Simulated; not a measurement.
Molecular dynamics of CO2 (part 1 of 5)

CO2 (disordered cell, 24 atoms in the cell), computed with DFT PBE-D3(BJ), scalar-relativistic, plane waves, PAW, no spin polarisation.

It belongs to a series of runs on one base structure; here: dynamics from the last frame of the run before.

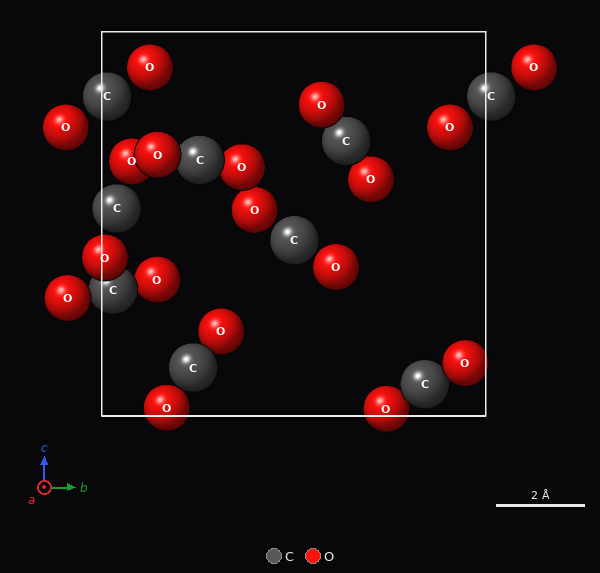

Fig. 1: The starting structure (spheres-only view of the cell of the calculation, along the a axis).

Input file
```yaml
crystal:
  lattice:
    - [8.821161, 0.0, 0.0]
    - [0.0, 8.821161, 0.0]
    - [0.0, 0.0, 8.821161]
  atoms:
    - { symbol: C, position: [0.12685731, 1.01387505, 0.83166347] }
    - { symbol: O, position: [0.12352348, 1.12560802, 0.90728225] }
    - { symbol: O, position: [0.1178829, 0.90664069, 0.75104717] }
    - { symbol: C, position: [-0.03766019, 0.63633848, 0.71595435] }
    - { symbol: O, position: [0.03632614, 0.57240519, 0.81052325] }
    - { symbol: O, position: [-0.09553757, 0.70090489, 0.61611153] }
    - { symbol: C, position: [0.76912949, 0.25523843, 0.66655991] }
    - { symbol: O, position: [0.70300496, 0.36512143, 0.64777607] }
    - { symbol: O, position: [0.84146307, 0.14527062, 0.68025477] }
    - { symbol: C, position: [0.42133003, 0.03876195, 0.54014972] }
    - { symbol: O, position: [0.4332614, 0.0788828, 0.66264277] }
    - { symbol: O, position: [0.39440583, 0.0085348, 0.41246336] }
    - { symbol: C, position: [0.49169288, 0.84111216, 0.08270569] }
    - { symbol: O, position: [0.42655085, 0.74126492, 0.01881977] }
    - { symbol: O, position: [0.54846699, 0.94670452, 0.13764139] }
    - { symbol: C, position: [0.04928157, 0.02931856, 0.32900998] }
    - { symbol: O, position: [0.11017846, -0.0888375, 0.30708709] }
    - { symbol: O, position: [-0.01686446, 0.14501224, 0.35501425] }
    - { symbol: C, position: [0.69435015, 0.23791486, 0.12608238] }
    - { symbol: O, position: [0.64616564, 0.31117164, 0.22011417] }
    - { symbol: O, position: [0.739125, 0.16927367, 0.02155228] }
    - { symbol: C, position: [0.28257802, 0.50163775, 0.45756499] }
    - { symbol: O, position: [0.31078621, 0.60987447, 0.38778263] }
    - { symbol: O, position: [0.24666759, 0.39802081, 0.53626785] }
basis:
  ecutwfc: 420.0
kpoints:
  mp_grid: { grid: [1, 1, 1] }
hamiltonian:
  xc: pbe
  dispersion: d3bj
scf:
  occupations: { method: fermi_dirac, width: 0.02 }
  lower_state_search: "off"
md:
  timestep: 1
  n_steps: 340
  ensemble: nvt_langevin
  temperature: 400.0
  initial_velocities: maxwell_boltzmann
  seed: 616946
  friction: 0.05
```

Run on 1 thread of Arm Neoverse V2, 24 GiB of memory available, shared host.

Command:
```bash
dft run input.yaml --threads 1 --pin off --max-ram 3072MiB --backend cpu --events-out ev --progress --plain --runs-dir out
```

What the program printed
```
Warning: md: disabling space-group detection — thermal motion breaks the input geometry's symmetry, so no spatial operation reduces the k-mesh or symmetrises the density; time reversal is kept, so that k and −k are solved as one point where they differ and the mesh holds both, and exact exchange and, on two spinor components, a DFT+U term hold to it where the run has them: on two components no moment then forms, and a state that bears one, which a typed moment (crystal.atoms[].spin; refused beside efield: under a hybrid functional) reaches, can lie lower, under hf by electronvolts; crystal.symmetry.detect: false (a key that needs symmetry detection or time reversal refuses this as the deck is read) with time_reversal: false beside it drops time reversal too
Engine: dft, aarch64-unknown-linux-gnu
Pseudopotentials: kind: paw
Pseudopotential: C, paw, valence charge 4, recommended cutoff 420 eV (normal), C.paw
Pseudopotential: O, paw, valence charge 6, recommended cutoff 420 eV (normal), O.paw
Functional definition: PBE
  parameter kappa = 0.804
  parameter beta = 0.06672455060314922
  exchange = pbe_x(kappa = kappa, mu = beta*pi^2/3)
  correlation = pbe_c(beta = beta)
Crystal: 24 atoms, lattice volume = 686.400 Å³
Basis set: ecut = 420 eV, 13397 PW (Γ), exchange–correlation on 120×120×120 points (8 copies of the dense FFT grid, shifted against one another)
Bands: 88, of which v1, the nominal top of the filled ones, is band 64 counted from 1 (63 counted from 0)
Symmetry: 1 space group operations
k-points: 1
Non-local potential: C, projectors of the file, l = 0: 2, l = 1: 2, l = 2: 1
Non-local potential: O, projectors of the file, l = 0: 2, l = 1: 2, l = 2: 1
PAW form: soft (Blöchl's): semilocal exchange-correlation on the pseudo side does not see the compensation charge
PAW one-centre angular grid: C, 110 points (default); XC on 64 Gauss nodes
PAW one-centre angular grid: O, 110 points (default); XC on 64 Gauss nodes
Initial density: superposition of atomic densities (neutral atoms: chi_scale 0, normalization atom), corrected by the library's trained network
Initial wavefunctions: pseudopotential atomic-orbital guess
Functional: x = pbe(κ = 0.804, μ = 0.2195149727645171), c = pbe(β = 0.06672455060314922)
SCF iter   1: F=—  HF=-11079.148275 eV  |F-HF|=—  |Δ(HF+E_count)|=         —  Δρ=5.42e-3  dr2=2.12e-1  ethr=1.77e-3  ⟨swp⟩=6.0  Hψ=411  notcnv=0  defer=1
preconditioner: auto → Resta (q_TF=auto, 2.062 Å⁻¹)  ε∞=2.1  [insulator: Δε(μ)=6.320 eV  Ē_g=15.408 eV  σ=0.020 eV  W_gap=1.00  n_scr=92 (ndim 8)  ℏωp=16.0 eV  f_vac=0.511  D(μ)=0.00/eV (n_scr^D=0)  ε∞_Penn≈2.1  vacuum switching on, ρ_ref=1.7e-2 e/Å³]
SCF iter   2: F=—  HF=-11079.121710 eV  |F-HF|=—  |Δ(HF+E_count)|=   2.66e-2  Δρ=3.26e-3  dr2=4.20e-2  ethr=1.66e-4  ⟨swp⟩=2.0  Hψ=174  notcnv=0  defer=15
SCF iter   3: F=—  HF=-11079.116640 eV  |F-HF|=—  |Δ(HF+E_count)|=   5.07e-3  Δρ=1.34e-3  dr2=8.17e-3  ethr=3.28e-5  ⟨swp⟩=3.0  Hψ=146  notcnv=0  defer=15
SCF iter   4: F=—  HF=-11079.117581 eV  |F-HF|=—  |Δ(HF+E_count)|=   9.41e-4  Δρ=8.13e-4  dr2=3.97e-3  ethr=6.39e-6  ⟨swp⟩=2.0  Hψ=142  notcnv=0  defer=15
SCF iter   5: F=—  HF=-11079.117086 eV  |F-HF|=—  |Δ(HF+E_count)|=   4.95e-4  Δρ=1.63e-4  dr2=1.24e-4  ethr=3.10e-6  ⟨swp⟩=2.0  Hψ=134  notcnv=0  defer=15
SCF iter   6: F=—  HF=-11079.117119 eV  |F-HF|=—  |Δ(HF+E_count)|=   3.30e-5  Δρ=6.23e-5  dr2=2.17e-5  ethr=9.65e-8  ⟨swp⟩=2.0  Hψ=104  notcnv=0  defer=15
SCF iter   7: F=—  HF=-11079.117122 eV  |F-HF|=—  |Δ(HF+E_count)|=   3.17e-6  Δρ=2.92e-5  dr2=3.08e-6  ethr=1.70e-8  ⟨swp⟩=2.0  Hψ=142  notcnv=0  defer=15
SCF iter   8: F=—  HF=-11079.117123 eV  |F-HF|=—  |Δ(HF+E_count)|=   1.03e-6  Δρ=9.94e-6  dr2=3.54e-7  ethr=2.40e-9  ⟨swp⟩=2.0  Hψ=131  notcnv=0  defer=15
SCF iter   9: F=—  HF=-11079.117123 eV  |F-HF|=—  |Δ(HF+E_count)|=   1.11e-7  Δρ=3.23e-6  dr2=4.90e-8  ethr=2.76e-10  ⟨swp⟩=2.0  Hψ=137  notcnv=0  defer=15
SCF iter  10: F=-11079.117123 eV  HF=-11079.117123 eV  |F-HF|=1.87e-9  |Δ(HF+E_count)|=   4.21e-9  Δρ=1.03e-6  dr2=4.53e-9  ethr=1.87e-11  ⟨swp⟩=4.0  Hψ=268  notcnv=0
SCF 1 converged in 10 iterations: F = -11079.117123 eV  dr2 = 4.53e-9
  greatest PAW one-centre occupation: 0.888 electrons in one spin orbital (limit 2), on the O atom at site 19 (counted from 0), in its partial waves of l = 0
md step     0: t =     0.00 fs  T =   383.3 K  F+E_penalty+E_count = -11079.11712282 eV  E_kin = 1.189192 eV  (10 SCF iters)
Initial density: handed on by an earlier stage of this run
Initial wavefunctions: those handed on with the density
iter 1 solved again at ethr=9.47e-6 eV; its pass at ethr=3.10e-3 eV (dr2=1.21e-2 eV) is discarded
SCF iter   1: F=—  HF=-11079.089295 eV  |F-HF|=—  |Δ(HF+E_count)|=         —  Δρ=1.92e-3  dr2=1.26e-2  ethr=9.47e-6  ⟨swp⟩=4.0  Hψ=413  notcnv=0
preconditioner: auto → Resta (q_TF=auto, 2.062 Å⁻¹)  ε∞=2.1  [insulator: Δε(μ)=6.286 eV  Ē_g=15.332 eV  σ=0.020 eV  W_gap=1.00  n_scr=92 (ndim 8)  ℏωp=16.0 eV  f_vac=0.507  D(μ)=0.00/eV (n_scr^D=0)  ε∞_Penn≈2.1  vacuum switching on, ρ_ref=1.7e-2 e/Å³]
SCF iter   2: F=—  HF=-11079.085458 eV  |F-HF|=—  |Δ(HF+E_count)|=   3.84e-3  Δρ=7.76e-4  dr2=1.75e-3  ethr=9.47e-6  ⟨swp⟩=2.0  Hψ=169  notcnv=0
SCF iter   3: F=—  HF=-11079.085154 eV  |F-HF|=—  |Δ(HF+E_count)|=   3.04e-4  Δρ=2.82e-4  dr2=4.64e-4  ethr=1.37e-6  ⟨swp⟩=2.0  Hψ=148  notcnv=0
SCF iter   4: F=—  HF=-11079.085078 eV  |F-HF|=—  |Δ(HF+E_count)|=   7.54e-5  Δρ=1.05e-4  dr2=5.08e-5  ethr=3.63e-7  ⟨swp⟩=2.0  Hψ=151  notcnv=0
SCF iter   5: F=—  HF=-11079.085138 eV  |F-HF|=—  |Δ(HF+E_count)|=   6.00e-5  Δρ=4.95e-5  dr2=1.31e-5  ethr=3.97e-8  ⟨swp⟩=2.0  Hψ=144  notcnv=0
SCF iter   6: F=—  HF=-11079.085057 eV  |F-HF|=—  |Δ(HF+E_count)|=   8.15e-5  Δρ=1.04e-5  dr2=4.41e-7  ethr=1.02e-8  ⟨swp⟩=2.0  Hψ=135  notcnv=0
SCF iter   7: F=—  HF=-11079.085057 eV  |F-HF|=—  |Δ(HF+E_count)|=   1.81e-7  Δρ=6.39e-6  dr2=2.54e-7  ethr=3.44e-10  ⟨swp⟩=2.0  Hψ=151  notcnv=0
SCF iter   8: F=-11079.085057 eV  HF=-11079.085057 eV  |F-HF|=8.37e-11  |Δ(HF+E_count)|=   3.98e-8  Δρ=1.69e-6  dr2=8.73e-9  ethr=1.87e-11  ⟨swp⟩=4.0  Hψ=364  notcnv=0
SCF 2 converged in 8 iterations: F = -11079.085057 eV  dr2 = 8.73e-9
md step     1: t =     1.00 fs  T =   395.6 K  F+E_penalty+E_count = -11079.08505692 eV  E_kin = 1.227274 eV  (8 SCF iters)
[... from here on the SCF iterations and repeated set-up lines of each step are left out, up to the last step ...]
md step     2: t =     2.00 fs  T =   392.2 K  F+E_penalty+E_count = -11079.06608439 eV  E_kin = 1.216834 eV  (8 SCF iters)
md step     3: t =     3.00 fs  T =   433.5 K  F+E_penalty+E_count = -11079.03821639 eV  E_kin = 1.344849 eV  (8 SCF iters)
md step     4: t =     4.00 fs  T =   417.8 K  F+E_penalty+E_count = -11078.98827541 eV  E_kin = 1.296055 eV  (8 SCF iters)
md step     5: t =     5.00 fs  T =   444.5 K  F+E_penalty+E_count = -11078.93351484 eV  E_kin = 1.379052 eV  (6 SCF iters)
md step     6: t =     6.00 fs  T =   452.4 K  F+E_penalty+E_count = -11078.90035447 eV  E_kin = 1.403466 eV  (7 SCF iters)
md step     7: t =     7.00 fs  T =   445.2 K  F+E_penalty+E_count = -11078.91999555 eV  E_kin = 1.381120 eV  (7 SCF iters)
md step     8: t =     8.00 fs  T =   470.6 K  F+E_penalty+E_count = -11078.96395484 eV  E_kin = 1.459861 eV  (7 SCF iters)
md step     9: t =     9.00 fs  T =   504.5 K  F+E_penalty+E_count = -11078.99471671 eV  E_kin = 1.565139 eV  (7 SCF iters)
md step    10: t =    10.00 fs  T =   512.4 K  F+E_penalty+E_count = -11078.98734385 eV  E_kin = 1.589656 eV  (8 SCF iters)
md step    11: t =    11.00 fs  T =   500.2 K  F+E_penalty+E_count = -11078.92057777 eV  E_kin = 1.551713 eV  (7 SCF iters)
md step    12: t =    12.00 fs  T =   472.9 K  F+E_penalty+E_count = -11078.81956177 eV  E_kin = 1.467156 eV  (7 SCF iters)
md step    13: t =    13.00 fs  T =   438.3 K  F+E_penalty+E_count = -11078.73826398 eV  E_kin = 1.359603 eV  (7 SCF iters)
md step    14: t =    14.00 fs  T =   392.7 K  F+E_penalty+E_count = -11078.70231425 eV  E_kin = 1.218234 eV  (7 SCF iters)
md step    15: t =    15.00 fs  T =   358.4 K  F+E_penalty+E_count = -11078.71335256 eV  E_kin = 1.111850 eV  (7 SCF iters)
md step    16: t =    16.00 fs  T =   416.1 K  F+E_penalty+E_count = -11078.75430758 eV  E_kin = 1.290915 eV  (7 SCF iters)
md step    17: t =    17.00 fs  T =   417.3 K  F+E_penalty+E_count = -11078.80239026 eV  E_kin = 1.294639 eV  (7 SCF iters)
md step    18: t =    18.00 fs  T =   470.5 K  F+E_penalty+E_count = -11078.85973253 eV  E_kin = 1.459627 eV  (7 SCF iters)
md step    19: t =    19.00 fs  T =   466.2 K  F+E_penalty+E_count = -11078.92643787 eV  E_kin = 1.446265 eV  (7 SCF iters)
md step    20: t =    20.00 fs  T =   479.3 K  F+E_penalty+E_count = -11078.98360432 eV  E_kin = 1.486949 eV  (8 SCF iters)
md step    21: t =    21.00 fs  T =   415.4 K  F+E_penalty+E_count = -11079.00981393 eV  E_kin = 1.288588 eV  (7 SCF iters)
md step    22: t =    22.00 fs  T =   427.3 K  F+E_penalty+E_count = -11079.00164228 eV  E_kin = 1.325621 eV  (7 SCF iters)
md step    23: t =    23.00 fs  T =   434.5 K  F+E_penalty+E_count = -11078.98524339 eV  E_kin = 1.348069 eV  (7 SCF iters)
md step    24: t =    24.00 fs  T =   462.8 K  F+E_penalty+E_count = -11078.96237178 eV  E_kin = 1.435784 eV  (7 SCF iters)
md step    25: t =    25.00 fs  T =   458.5 K  F+E_penalty+E_count = -11078.91703456 eV  E_kin = 1.422484 eV  (7 SCF iters)
md step    26: t =    26.00 fs  T =   452.9 K  F+E_penalty+E_count = -11078.84935794 eV  E_kin = 1.404999 eV  (7 SCF iters)
md step    27: t =    27.00 fs  T =   399.0 K  F+E_penalty+E_count = -11078.75847178 eV  E_kin = 1.237821 eV  (7 SCF iters)
md step    28: t =    28.00 fs  T =   328.7 K  F+E_penalty+E_count = -11078.67406468 eV  E_kin = 1.019564 eV  (7 SCF iters)
md step    29: t =    29.00 fs  T =   312.9 K  F+E_penalty+E_count = -11078.64229140 eV  E_kin = 0.970702 eV  (7 SCF iters)
md step    30: t =    30.00 fs  T =   368.8 K  F+E_penalty+E_count = -11078.66586112 eV  E_kin = 1.144060 eV  (8 SCF iters)
md step    31: t =    31.00 fs  T =   357.1 K  F+E_penalty+E_count = -11078.71898574 eV  E_kin = 1.107731 eV  (7 SCF iters)
md step    32: t =    32.00 fs  T =   381.5 K  F+E_penalty+E_count = -11078.78302994 eV  E_kin = 1.183399 eV  (7 SCF iters)
md step    33: t =    33.00 fs  T =   403.8 K  F+E_penalty+E_count = -11078.83068856 eV  E_kin = 1.252548 eV  (7 SCF iters)
md step    34: t =    34.00 fs  T =   418.3 K  F+E_penalty+E_count = -11078.84509755 eV  E_kin = 1.297677 eV  (7 SCF iters)
md step    35: t =    35.00 fs  T =   363.1 K  F+E_penalty+E_count = -11078.86291986 eV  E_kin = 1.126470 eV  (8 SCF iters)
md step    36: t =    36.00 fs  T =   368.1 K  F+E_penalty+E_count = -11078.90974755 eV  E_kin = 1.141921 eV  (7 SCF iters)
md step    37: t =    37.00 fs  T =   400.7 K  F+E_penalty+E_count = -11078.97323604 eV  E_kin = 1.243046 eV  (7 SCF iters)
md step    38: t =    38.00 fs  T =   466.0 K  F+E_penalty+E_count = -11079.00088731 eV  E_kin = 1.445492 eV  (7 SCF iters)
md step    39: t =    39.00 fs  T =   473.2 K  F+E_penalty+E_count = -11078.96745039 eV  E_kin = 1.467885 eV  (7 SCF iters)
md step    40: t =    40.00 fs  T =   444.4 K  F+E_penalty+E_count = -11078.90449760 eV  E_kin = 1.378787 eV  (8 SCF iters)
md step    41: t =    41.00 fs  T =   398.1 K  F+E_penalty+E_count = -11078.86364951 eV  E_kin = 1.234877 eV  (7 SCF iters)
md step    42: t =    42.00 fs  T =   376.9 K  F+E_penalty+E_count = -11078.85953370 eV  E_kin = 1.169236 eV  (7 SCF iters)
md step    43: t =    43.00 fs  T =   382.8 K  F+E_penalty+E_count = -11078.85591296 eV  E_kin = 1.187591 eV  (7 SCF iters)
md step    44: t =    44.00 fs  T =   371.9 K  F+E_penalty+E_count = -11078.84652987 eV  E_kin = 1.153618 eV  (7 SCF iters)
md step    45: t =    45.00 fs  T =   361.9 K  F+E_penalty+E_count = -11078.83050854 eV  E_kin = 1.122659 eV  (7 SCF iters)
md step    46: t =    46.00 fs  T =   336.1 K  F+E_penalty+E_count = -11078.84130635 eV  E_kin = 1.042776 eV  (7 SCF iters)
md step    47: t =    47.00 fs  T =   330.9 K  F+E_penalty+E_count = -11078.87656574 eV  E_kin = 1.026460 eV  (7 SCF iters)
md step    48: t =    48.00 fs  T =   368.4 K  F+E_penalty+E_count = -11078.91589346 eV  E_kin = 1.142775 eV  (7 SCF iters)
md step    49: t =    49.00 fs  T =   412.9 K  F+E_penalty+E_count = -11078.98076137 eV  E_kin = 1.281048 eV  (7 SCF iters)
md step    50: t =    50.00 fs  T =   394.1 K  F+E_penalty+E_count = -11079.03504568 eV  E_kin = 1.222615 eV  (8 SCF iters)
md step    51: t =    51.00 fs  T =   379.7 K  F+E_penalty+E_count = -11079.05712487 eV  E_kin = 1.177953 eV  (7 SCF iters)
md step    52: t =    52.00 fs  T =   340.4 K  F+E_penalty+E_count = -11079.04673809 eV  E_kin = 1.056109 eV  (7 SCF iters)
md step    53: t =    53.00 fs  T =   364.7 K  F+E_penalty+E_count = -11079.01560774 eV  E_kin = 1.131336 eV  (8 SCF iters)
md step    54: t =    54.00 fs  T =   313.3 K  F+E_penalty+E_count = -11078.97965770 eV  E_kin = 0.972021 eV  (6 SCF iters)
md step    55: t =    55.00 fs  T =   297.2 K  F+E_penalty+E_count = -11078.96957301 eV  E_kin = 0.922042 eV  (7 SCF iters)
md step    56: t =    56.00 fs  T =   302.8 K  F+E_penalty+E_count = -11078.99254460 eV  E_kin = 0.939464 eV  (7 SCF iters)
md step    57: t =    57.00 fs  T =   332.4 K  F+E_penalty+E_count = -11079.02613765 eV  E_kin = 1.031104 eV  (7 SCF iters)
md step    58: t =    58.00 fs  T =   378.9 K  F+E_penalty+E_count = -11079.06914846 eV  E_kin = 1.175531 eV  (7 SCF iters)
md step    59: t =    59.00 fs  T =   428.2 K  F+E_penalty+E_count = -11079.09322495 eV  E_kin = 1.328411 eV  (7 SCF iters)
md step    60: t =    60.00 fs  T =   388.0 K  F+E_penalty+E_count = -11079.07748176 eV  E_kin = 1.203568 eV  (8 SCF iters)
md step    61: t =    61.00 fs  T =   383.2 K  F+E_penalty+E_count = -11079.04401741 eV  E_kin = 1.188884 eV  (7 SCF iters)
md step    62: t =    62.00 fs  T =   442.9 K  F+E_penalty+E_count = -11079.01079299 eV  E_kin = 1.374074 eV  (7 SCF iters)
md step    63: t =    63.00 fs  T =   517.6 K  F+E_penalty+E_count = -11078.98227399 eV  E_kin = 1.
[...]
SCF iter   2: F=—  HF=-11078.940034 eV  |F-HF|=—  |Δ(HF+E_count)|=   4.31e-3  Δρ=1.00e-3  dr2=2.76e-3  ethr=1.18e-5  ⟨swp⟩=2.0  Hψ=166  notcnv=0
SCF iter   3: F=—  HF=-11078.939600 eV  |F-HF|=—  |Δ(HF+E_count)|=   4.35e-4  Δρ=4.47e-4  dr2=1.23e-3  ethr=2.16e-6  ⟨swp⟩=2.0  Hψ=142  notcnv=0
SCF iter   4: F=—  HF=-11078.939352 eV  |F-HF|=—  |Δ(HF+E_count)|=   2.48e-4  Δρ=9.64e-5  dr2=4.18e-5  ethr=9.63e-7  ⟨swp⟩=2.0  Hψ=144  notcnv=0
SCF iter   5: F=—  HF=-11078.939273 eV  |F-HF|=—  |Δ(HF+E_count)|=   7.91e-5  Δρ=4.22e-5  dr2=1.01e-5  ethr=3.26e-8  ⟨swp⟩=2.0  Hψ=143  notcnv=0
SCF iter   6: F=—  HF=-11078.939186 eV  |F-HF|=—  |Δ(HF+E_count)|=   8.73e-5  Δρ=1.19e-5  dr2=5.85e-7  ethr=7.86e-9  ⟨swp⟩=2.0  Hψ=144  notcnv=0
SCF iter   7: F=—  HF=-11078.939186 eV  |F-HF|=—  |Δ(HF+E_count)|=   1.65e-7  Δρ=7.90e-6  dr2=3.78e-7  ethr=4.57e-10  ⟨swp⟩=2.0  Hψ=147  notcnv=0
SCF iter   8: F=-11078.939186 eV  HF=-11078.939186 eV  |F-HF|=3.23e-9  |Δ(HF+E_count)|=   5.38e-8  Δρ=1.79e-6  dr2=8.86e-9  ethr=1.87e-11  ⟨swp⟩=4.0  Hψ=367  notcnv=0
SCF 341 converged in 8 iterations: F = -11078.939186 eV  dr2 = 8.86e-9
md step   340: t =   340.00 fs  T =   547.8 K  F+E_penalty+E_count = -11078.93918569 eV  E_kin = 1.699328 eV  (8 SCF iters)
```

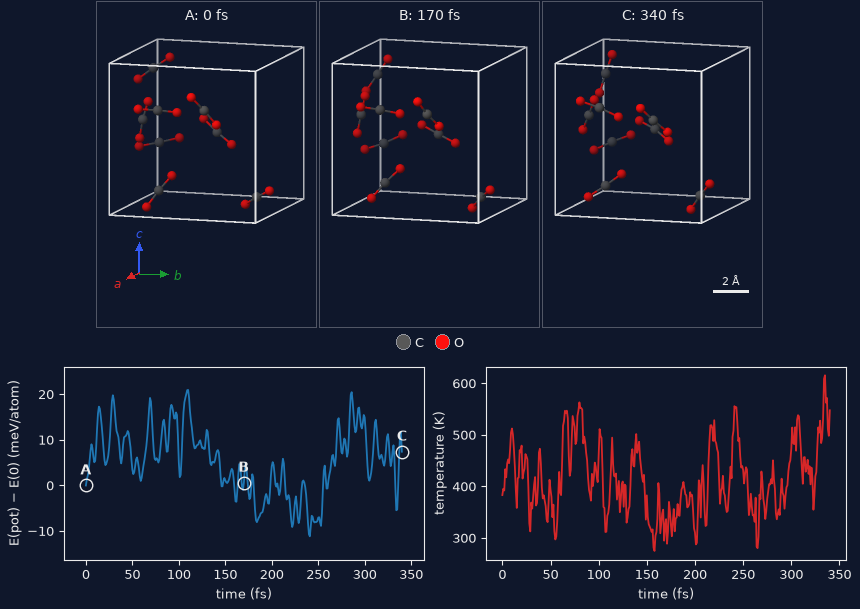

Fig. 2: Frames of the molecular dynamics (ball-and-stick, simulation cell, seen slightly off an axis) above the curves, on which the letters mark them. The trajectory kept here has 341 frames over 340 fs. The temperature starts at 383 K, ranges from 275 to 616 K and averages 415 K over the second half. The potential energy ends 7.4 meV/atom above its first value. With the common drift removed, the root-mean-square displacement is 0.61 Å, and O3 has moved furthest (1.37 Å).

```
SCF converged after 8 iterations
Free energy (F): -11078.939186 eV
Harris-Foulkes:  -11078.939186 eV  (|F-HF|=3.23e-9)
Internal energy: -11078.939186 eV  (E = F + TS)
E sigma→0 (E₀):  -11078.939186 eV
Fermi energy:    -2.194293 eV
--- Per-component energies (eV) ---
  E_band       = -1591.983528
  E_kinetic    = 3472.319941
  E_local      = -14605.791177  (includes V_loc(G=0)·N_el)
  E_nonlocal   = 997.590661
  E_hartree    = 5552.070814
  E_xc         = -1529.612725
  E_vxc        = -1933.010024  (∫ρ·V_xc dr)
  E_paw        = -3324.385638  (= ΣΔE_a)
  E_vpaw       = -627.273366  (= ΣTr[D̂ρ^β])
  E_aug_tail   = 0.038911  (compensation charges beyond the density's cutoff)
  E_ewald      = -1640.334010
  E_disp       = -0.835963  (pairwise vdW)
  E_smearing   = -0.000000  (= −TS)
  E_closure    = 0.000000  (closes the sum)
  Σ components = -11078.939186   (vs F -11078.939186, Δ=0.00e0)
```

Time and hardware: the PBE-D3(BJ) dynamics run behind this (24 atoms in its input) took 20 min (wall time) on one thread of Arm Neoverse V2. The machine was shared with other jobs. The program was a development build.
